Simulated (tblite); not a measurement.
# Run report: C3H10Ge, geometry relaxation

C3H10Ge, SMILES [CH3][GeH]([CH3])[CH3], computed with GFN2-xTB geometry optimisation, gas phase (tblite 0.8.0).

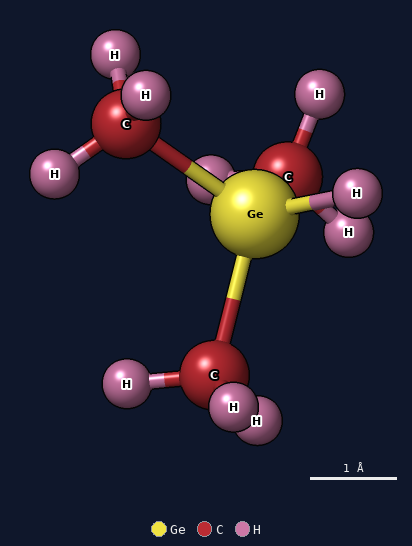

Figure 1. The input geometry (ball-and-stick view, seen at a tilt). Sticks mark near contacts. Bond lengths as drawn: C–Ge 1.93 to 1.95 Å, C–H 1.02 to 1.05 Å and Ge–H 1.49 Å.

The input:
```
{"job": {"kind": "relax", "xc": "GFN2-xTB", "basis": "xTB"}, "charge": 0, "multiplicity": 1}
Ge    -0.010045     0.110997     1.532269
C      0.380559    -1.333118     0.315852
C     -1.773138    -0.178095     2.305848
C     -0.019663     1.803934     0.573574
H      0.995266     0.136387     2.630738
H     -0.243932    -1.235418    -0.516909
H      1.366183    -1.247817     0.006144
H      0.258742    -2.250583     0.791855
H     -2.488797     0.235778     1.668839
H     -1.837748     0.266639     3.235404
H     -1.962776    -1.191889     2.375685
H     -0.986890     2.111405     0.434722
H      0.479550     1.668505    -0.332144
H      0.482702     2.504714     1.166555
```

The first line tells a small driver script what to run in tblite; the rest is the geometry in Å.

Launched with:
```bash
OMP_NUM_THREADS=1 python <driver script> task.json out
```

Log:
```
step      E/eV     max force
  0    -364.75870    2.388
  1    -365.08267    0.780
  2    -365.13780    0.570
  3    -365.17190    0.448
  4    -365.19549    0.291
  5    -365.21287    0.245
  6    -365.22535    0.247
  7    -365.23399    0.249
  8    -365.23970    0.230
  9    -365.24229    0.166
 10    -365.24340    0.088
 11    -365.24417    0.090
 12    -365.24492    0.129
 13    -365.24560    0.112
 14    -365.24609    0.052
 15    -365.24650    0.059
 16    -365.24710    0.098
 17    -365.24813    0.180
 18    -365.24976    0.229
 19    -365.25162    0.191
 20    -365.25305    0.083
 21    -365.25398    0.095
 22    -365.25467    0.095
 23    -365.25523    0.078
 24    -365.25554    0.037
 25    -365.25570    0.028
 26    -365.25585    0.053
 27    -365.25613    0.085
 28    -365.25662    0.105
 29    -365.25737    0.095
 30    -365.25832    0.086
 31    -365.25949    0.094
 32    -365.26100    0.153
 33    -365.26291    0.181
 34    -365.26466    0.122
 35    -365.26581    0.107
 36    -365.26655    0.106
 37    -365.26747    0.211
 38    -365.26907    0.201
 39    -365.27734    0.224
 40    -365.27943    0.109
 41    -365.28199    0.084
 42    -365.28279    0.075
 43    -365.28380    0.072
 44    -365.28489    0.076
 45    -365.28584    0.069
 46    -365.28612    0.100
 47    -365.28709    0.068
 48    -365.28772    0.053
 49    -365.28867    0.024
 50    -365.28882    0.026
 51    -365.28890    0.024
 52    -365.28899    0.024
 53    -365.28911    0.025
 54    -365.28928    0.025
 55    -365.28946    0.033
 56    -365.28965    0.038
 57    -365.28983    0.035
 58    -365.29004    0.039
 59    -365.29024    0.038
 60    -365.29042    0.025
 61    -365.29059    0.036
 62    -365.29079    0.034
 63    -365.29103    0.034
 64    -365.29139    0.041
 65    -365.29171    0.034
 66    -365.29175    0.087
 67    -365.29198    0.025
 68    -365.29207    0.034
 69    -365.29217    0.038
 70    -365.29253    0.047
 71    -365.29274    0.044
 72    -365.29320    0.035
 73    -365.29347    0.045
 74    -365.29373    0.049
 75    -365.29416    0.060
 76    -365.29478    0.082
 77    -365.29531    0.068
 78    -365.29548    0.066
 79    -365.29577    0.038
 80    -365.29585    0.032
 81    -365.29591    0.020
 82    -365.29598    0.018
 83    -365.29602    0.019
 84    -365.29606    0.018
 85    -365.29610    0.017
 86    -365.29616    0.018
 87    -365.29620    0.017
 88    -365.29624    0.015
 89    -365.29627    0.015
 90    -365.29630    0.015
 91    -365.29633    0.016
 92    -365.29638    0.022
 93    -365.29644    0.023
 94    -365.29649    0.022
 95    -365.29655    0.020
 96    -365.29659    0.018
 97    -365.29663    0.020
 98    -365.29666    0.016
 99    -365.29668    0.010
100    -365.29670    0.013
101    -365.29672    0.013
102    -365.29675    0.015
103    -365.29677    0.013
104    -365.29679    0.010
105    -365.29680    0.008
106    -365.29680    0.004
```

Trajectory as extended XYZ (Å, eV, eV/Å), 8 of the 28 frames kept, from step=0 to step=106:
```
14
Properties=species:S:1:pos:R:3:forces:R:3 step=0 energy=-364.75870
Ge   -0.0100    0.1110    1.5323   -0.0860   0.0820   0.4800
C     0.3806   -1.3331    0.3159   -0.2620   0.8580   0.6540
C    -1.7731   -0.1781    2.3058    1.1700   0.3260  -0.8530
C    -0.0197    1.8039    0.5736    0.9480  -1.2070   0.9610
H     0.9953    0.1364    2.6307    0.3050  -0.0030   0.2590
H    -0.2439   -1.2354   -0.5169   -0.9360  -0.1420  -1.2260
H     1.3662   -1.2478    0.0061    1.8400   0.0230  -0.7120
H     0.2587   -2.2506    0.7919   -0.3060  -1.5660   0.5570
H    -2.4888    0.2358    1.6688   -1.1990   0.6980  -0.9260
H    -1.8377    0.2666    3.2354   -0.2870   0.8160   1.8550
H    -1.9628   -1.1919    2.3757   -0.4140  -1.9780   0.3250
H    -0.9869    2.1114    0.4347   -2.1890   0.7940  -0.5280
H     0.4796    1.6685   -0.3321    0.6860   0.0920  -1.4400
H     0.4827    2.5047    1.1666    0.7310   1.2070   0.5950
14
Properties=species:S:1:pos:R:3:forces:R:3 step=16 energy=-365.24710
Ge   -0.0108    0.1103    1.5540    0.0580   0.0060   0.0780
C     0.4109   -1.3581    0.2985   -0.0070   0.0240   0.0040
C    -1.8054   -0.1869    2.3384    0.0140   0.0000  -0.0220
C     0.0152    1.8421    0.5869   -0.0110  -0.0220   0.0120
H     1.0300    0.1225    2.6620   -0.0290  -0.0100  -0.0330
H    -0.2521   -1.2919   -0.5599   -0.0070  -0.0570  -0.0300
H     1.4340   -1.2991   -0.0604    0.0070   0.0290  -0.0020
H     0.2742   -2.3300    0.7636   -0.0160   0.0050  -0.0020
H    -2.5548    0.2324    1.6727   -0.0530  -0.0160   0.0130
H    -1.9164    0.2827    3.3112    0.0200   0.0170  -0.0250
H    -2.0113   -1.2474    2.4487    0.0090  -0.0040   0.0280
H    -1.0057    2.1611    0.3971    0.0020   0.0290  -0.0480
H     0.5199    1.7337   -0.3685    0.0080   0.0260  -0.0030
H     0.5123    2.6299    1.1439    0.0060  -0.0270   0.0300
14
Properties=species:S:1:pos:R:3:forces:R:3 step=32 energy=-365.26100
Ge   -0.0459    0.0964    1.5233   -0.0350   0.0250  -0.1470
C     0.3912   -1.3728    0.2654   -0.0010   0.0380   0.0080
C    -1.8233   -0.1856    2.3559    0.0670  -0.0040  -0.0420
C     0.0338    1.8488    0.5920   -0.0050   0.0330   0.0330
H     1.0002    0.1128    2.6164    0.0360  -0.0460   0.0460
H    -0.2850   -1.3615   -0.5860   -0.0200  -0.0120   0.0360
H     1.4030   -1.2612   -0.1145    0.0080   0.0100   0.0070
H     0.3202   -2.3442    0.7471   -0.0240   0.0270  -0.0050
H    -2.6186    0.0977    1.6706    0.0300  -0.0010   0.0110
H    -1.9244    0.4066    3.2616   -0.0310  -0.0340  -0.0330
H    -1.9569   -1.2338    2.6091   -0.0170   0.0310   0.0530
H    -0.9558    2.1902    0.3036   -0.0460  -0.0620  -0.0270
H     0.6459    1.8055   -0.3050    0.0050  -0.0470   0.0480
H     0.4555    2.6025    1.2491    0.0330   0.0420   0.0110
14
Properties=species:S:1:pos:R:3:forces:R:3 step=48 energy=-365.28772
Ge   -0.0208    0.0757    1.5274    0.0270  -0.0200  -0.0350
C     0.3338   -1.3576    0.2112   -0.0050  -0.0160  -0.0360
C    -1.7950   -0.1753    2.3634    0.0410   0.0140  -0.0190
C     0.0664    1.8484    0.6519   -0.0210  -0.0250   0.0030
H     1.0471    0.0078    2.6015    0.0060   0.0040   0.0090
H    -0.4416   -1.3786   -0.5497   -0.0460   0.0110   0.0070
H     1.2827   -1.2070   -0.2948    0.0360   0.0240   0.0310
H     0.3604   -2.3321    0.6891   -0.0080  -0.0150   0.0150
H    -2.5601   -0.2124    1.5932   -0.0310   0.0010  -0.0050
H    -2.0243    0.6526    3.0274   -0.0250  -0.0190   0.0310
H    -1.8441   -1.0985    2.9329    0.0040   0.0140   0.0090
H    -0.8591    2.0492    0.1187    0.0010  -0.0020  -0.0150
H     0.8817    1.8889   -0.0636    0.0250   0.0180   0.0020
H     0.2131    2.6405    1.3797   -0.0040   0.0110   0.0050
14
Properties=species:S:1:pos:R:3:forces:R:3 step=60 energy=-365.29042
Ge   -0.0205    0.0695    1.5171    0.0090   0.0170  -0.0040
C     0.3137   -1.3640    0.1940    0.0020   0.0200   0.0040
C    -1.7875   -0.1715    2.3698   -0.0030  -0.0050   0.0030
C     0.0779    1.8495    0.6592   -0.0160   0.0040  -0.0140
H     1.0506    0.0029    2.5889    0.0090  -0.0170  -0.0030
H    -0.4777   -1.3887   -0.5511    0.0000   0.0150   0.0150
H     1.2545   -1.1947   -0.3220    0.0070  -0.0240  -0.0010
H     0.3582   -2.3395    0.6700    0.0000   0.0140  -0.0010
H    -2.5561   -0.2828    1.6097   -0.0130   0.0050  -0.0080
H    -2.0461    0.6851    2.9856    0.0080  -0.0090   0.0110
H    -1.8046   -1.0578    2.9969   -0.0070  -0.0060   0.0060
H    -0.8040    2.0215    0.0470    0.0100   0.0010  -0.0070
H     0.9519    1.9327    0.0199    0.0090  -0.0040   0.0040
H     0.1297    2.6394    1.4034   -0.0150  -0.0110  -0.0050
14
Properties=species:S:1:pos:R:3:forces:R:3 step=76 energy=-365.29478
Ge   -0.0135    0.0804    1.5226    0.0100   0.0790  -0.0170
C     0.3008   -1.3541    0.2036   -0.0010  -0.0110  -0.0220
C    -1.7708   -0.1855    2.3875   -0.0190  -0.0150   0.0260
C     0.0747    1.8512    0.6364   -0.0280  -0.0220  -0.0200
H     1.0722    0.0280    2.5789    0.0060  -0.0130   0.0160
H    -0.4719   -1.3268   -0.5603   -0.0020  -0.0200  -0.0120
H     1.2619   -1.2378   -0.2871    0.0240   0.0050  -0.0100
H     0.2783   -2.3329    0.6728   -0.0080  -0.0150   0.0020
H    -2.5526   -0.2207    1.6338   -0.0200   0.0190  -0.0160
H    -1.9984    0.6259    3.0717   -0.0110   0.0190   0.0130
H    -1.8083   -1.1166    2.9472    0.0410   0.0160  -0.0180
H    -0.7399    1.9627   -0.0771    0.0400  -0.0260   0.0270
H     1.0123    1.9700    0.0978   -0.0440  -0.0030   0.0340
H    -0.0047    2.6574    1.3605    0.0110  -0.0120  -0.0030
14
Properties=species:S:1:pos:R:3:forces:R:3 step=92 energy=-365.29638
Ge   -0.0167    0.0857    1.5170    0.0170   0.0130  -0.0070
C     0.3019   -1.3553    0.2012   -0.0040  -0.0030   0.0020
C    -1.7688   -0.1798    2.3942    0.0030   0.0060   0.0020
C     0.0691    1.8514    0.6286   -0.0050  -0.0050   0.0090
H     1.0669    0.0255    2.5777   -0.0020  -0.0010  -0.0070
H    -0.4538   -1.3242   -0.5797    0.0040   0.0020   0.0000
H     1.2762   -1.2552   -0.2685   -0.0060   0.0040   0.0050
H     0.2541   -2.3312    0.6754    0.0060  -0.0120  -0.0040
H    -2.5656   -0.1712    1.6550   -0.0010  -0.0080   0.0000
H    -1.9739    0.6039    3.1175    0.0080   0.0060   0.0030
H    -1.7988   -1.1336    2.9134   -0.0150   0.0030  -0.0050
H    -0.7216    1.9391   -0.1122    0.0060  -0.0030  -0.0020
H     1.0215    1.9876    0.1239   -0.0100  -0.0020   0.0010
H    -0.0506    2.6588    1.3450   -0.0040   0.0000   0.0040
14
Properties=species:S:1:pos:R:3:forces:R:3 step=106 energy=-365.29680
Ge   -0.0123    0.0796    1.5160   -0.0010  -0.0020   0.0000
C     0.3040   -1.3602    0.1978    0.0000  -0.0010   0.0000
C    -1.7643   -0.1719    2.3976   -0.0010   0.0000  -0.0010
C     0.0624    1.8461    0.6307    0.0010   0.0030  -0.0010
H     1.0735    0.0195    2.5733    0.0040  -0.0010  -0.0010
H    -0.4487   -1.3228   -0.5857   -0.0010  -0.0010  -0.0010
H     1.2797   -1.2589   -0.2684    0.0010   0.0020   0.0000
H     0.2538   -2.3392    0.6655    0.0010   0.0000   0.0020
H    -2.5630   -0.1468    1.6607   -0.0010   0.0000   0.0000
H    -1.9533    0.6120    3.1251    0.0000   0.0010   0.0020
H    -1.8111   -1.1276    2.9119    0.0000   0.0010  -0.0020
H    -0.7101    1.9174   -0.1307   -0.0010   0.0000  -0.0010
H     1.0235    2.0048    0.1501    0.0010  -0.0030   0.0010
H    -0.0939    2.6495    1.3446   -0.0010   0.0010   0.0020
```

Results in brief:

- outcome: converged
- total energy: −365.2968 eV
- hardware: 1 CPU thread, shared host
- wall time: 1.3 s
- peak memory: 0.18 GiB

Hardware used: one thread of Arm Neoverse V1. The machine was shared with other jobs.
